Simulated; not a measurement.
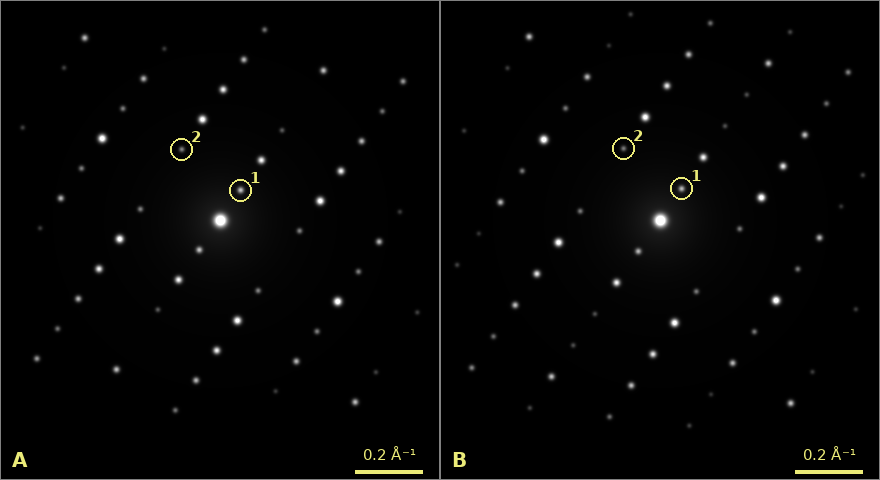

Kinematic electron diffraction patterns (200 kV, B = 0.5 Å², same scale) along [110] of the run's own cell, for the start and the end of one relaxation of Cs3Ir with DFT PBE, scalar-relativistic, plane waves, PAW. k mesh 6×6×8. The start is a generated model structure, and the relaxation ends in the nearest stationary point of its symmetry, not necessarily the ground state. Spot 1 is -1 1 0 and spot 2 is -1 1 1 in both.

Start structure:

```
CELL_PARAMETERS angstrom
10.05839 0.00000 0.00000
-5.02920 8.71083 0.00000
0.00000 0.00000 4.69991
ATOMIC_POSITIONS crystal
Cs 0.79584 0.59169 0.25000
Cs 0.20416 0.79584 0.75000
Cs 0.40831 0.20416 0.25000
Cs 0.20416 0.40831 0.75000
Cs 0.79584 0.20416 0.25000
Cs 0.59169 0.79584 0.75000
Ir 0.33333 0.66667 0.25000
Ir 0.66667 0.33333 0.75000
```

**Which pattern belongs to the start structure, and which to the relaxed one?**

B is the start: its cell gives d(1) = 8.711 Å, d(2) = 4.136 Å and an angle of 61.7°. A is the relaxed structure, with d(1) = 9.126 Å (+4.8 %), d(2) = 4.132 Å (-0.1 %) and 63.1°.

**Summarise the relaxation behind the change.**

The volume changed by +8.2 % to 55.71 Å³ an atom; with the mean shift removed, the atoms moved by up to 0.08 Å relative to the cell; the space group stayed P6_3/mmc (No. 194); the free energy fell by 1.8 meV an atom. Relaxed cell: a = 10.538 Å, b = 10.538 Å, c = 4.634 Å, α = 90.00°, β = 90.00°, γ = 120.00°.

Run time: the PBE cell relaxation behind this (8 atoms in its input) took 6.5 min on one thread of Arm Neoverse V2, with a peak memory of 0.95 GiB. The command was `dft run input.yaml --threads 1 --pin off --max-ram 2560MiB --backend cpu --events-out ev --progress --plain --runs-dir out`. The host was shared, so the time is rough. The program was a development build.
